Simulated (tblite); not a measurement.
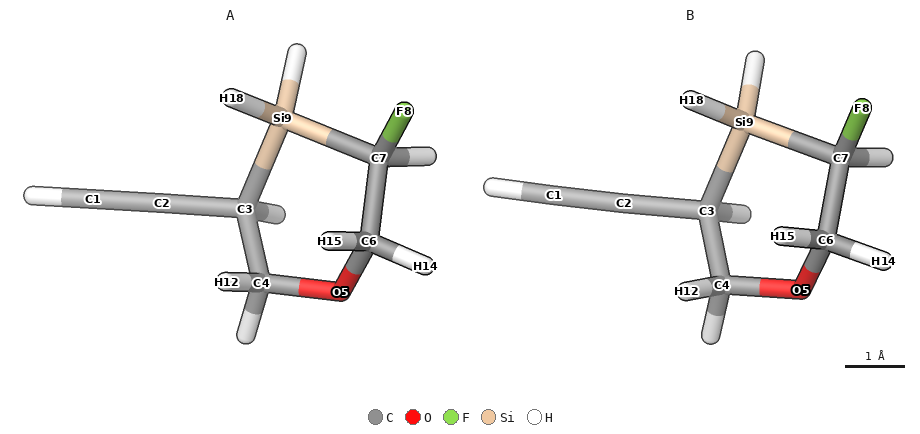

Two geometries of C₆H₉FOSi, drawn at one scale. One is the start of a relaxation, the other its converged end. The picture is a stick view, seen from a free direction.

Level of theory: tblite 0.8.0, GFN2-xTB geometry optimisation, gas phase. 

**Which geometry has the lower energy?**

Structure A is the relaxed one. The atom that moves furthest after the best rigid fit is an H atom (0.17 Å). By element the largest moves are H 0.17 Å, C 0.09 Å, Si 0.08 Å, F 0.07 Å, O 0.04 Å. Among the contacts that change: C–O 1.367 → 1.404 Å, C–C 1.232 → 1.197 Å, C–C 1.513 → 1.541 Å, C–H 1.121 → 1.094 Å. Among the angles between lasting bonds that change: F–C–H 111.7° → 105.5°, C–C–H 104.7° → 110.5°, C–C–H 115.0° → 109.6°. After 59 geometry steps the energy has fallen by 34.8 kJ/mol. The run took 0.45 s on 1 thread of Arm Neoverse V1 (shared host).
